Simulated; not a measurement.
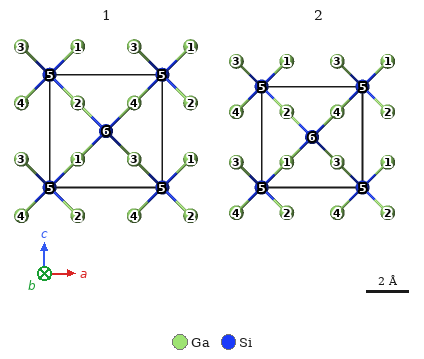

Two geometries of solid Ga₂Si (built on the cuprite_224 type) (coarse preliminary run), drawn at one scale. One is the start of a relaxation, the other its converged end. A ball-and-stick model of the cell of the calculation, seen along the b axis.

These are results of an electronic-structure code, DFT PBE, scalar-relativistic, plane waves, PAW, not measurements. (plane-wave cutoff 420 eV; k-point mesh 4 × 4 × 4; occupations gaussian; smearing width 0.1 eV; no spin polarisation; cell and atoms relaxed; force threshold 0.04 eV/Å; at most 70 steps)

Q: Which one is relaxed?

A: Structure 1 is the relaxed one. Case: cuprite type (Pn-3m, No. 224). Over 4 accepted moves (6 points after the start) the energy falls by 517 meV per atom. All forces vanish by symmetry, so only the cell relaxes. Pressure: 30.08 GPa at the start and 0.11 GPa at the end. At 2 points the geometry stayed and the basis and grid were re-selected for the new cell (energy shift of 9.4 meV per atom at most each time). No atom moves by more than 0.005 Å relative to the cell. The drawn cell changes as follows: a = b = c 4.835 → 5.403 Å (+11.7 %); the volume changes by +39.5 %. Among the contacts that change: Ga1–Si5 2.094 → 2.339 Å. The space group stays Pn-3m (No. 224).

Time and hardware: the PBE cell relaxation behind this (6 atoms in its input) took 16 s on one thread of Intel Xeon 6975P-C (Granite Rapids), with a peak memory of 0.46 GiB. The command was `dft run input.yaml --threads 1 --pin off --max-ram 2560MiB --backend cpu --events-out ev --progress --plain --runs-dir out`. The host was shared, and the program was a development build.
